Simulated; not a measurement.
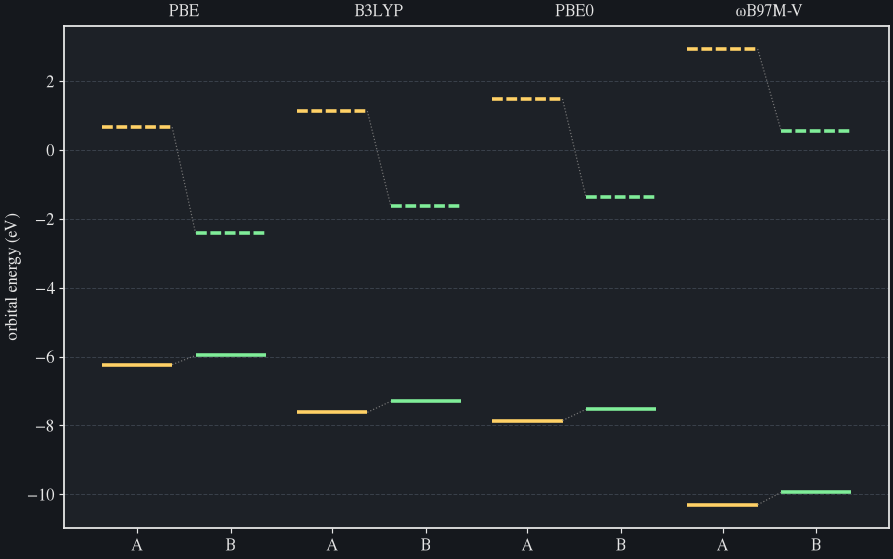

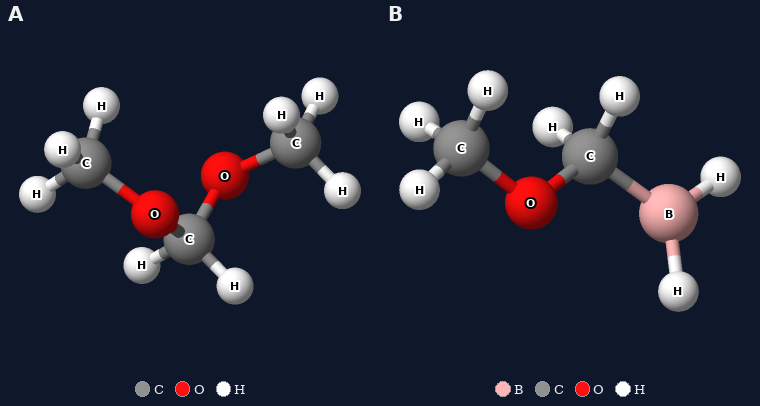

One change: A, C₃H₈O₂ (SMILES COCOC), becomes B, C₂H₇BO (SMILES BCOC). CH₃O (bound through O) on C is replaced by BH₂. HOMO (solid) and LUMO (dashed) computed in def2-TZVPP at PBE0-D4/def2-TZVP geometries, both minima by their frequencies, gas phase. Empty levels above zero depend strongly on the basis.

> What does the change do to HOMO and LUMO?

PBE: the HOMO rises by 0.26 eV, the LUMO falls by 3.08 eV, and the separation goes from 6.89 to 3.55 eV. B3LYP: the HOMO rises by 0.32 eV, the LUMO falls by 2.75 eV, and the separation goes from 8.75 to 5.68 eV. PBE0: the HOMO rises by 0.33 eV, the LUMO falls by 2.85 eV, and the separation goes from 9.34 to 6.17 eV. ωB97M-V: the HOMO rises by 0.36 eV, the LUMO falls by 2.37 eV, and the separation goes from 13.24 to 10.50 eV.

> Do the functionals agree on the effect?

They agree on the direction for both levels; the HOMO shift lies between 0.26 and 0.36 eV and the LUMO shift between −3.08 and −2.37 eV, while the separations themselves differ by up to 7.0 eV between functionals.

Note: one conformer of each flexible molecule.
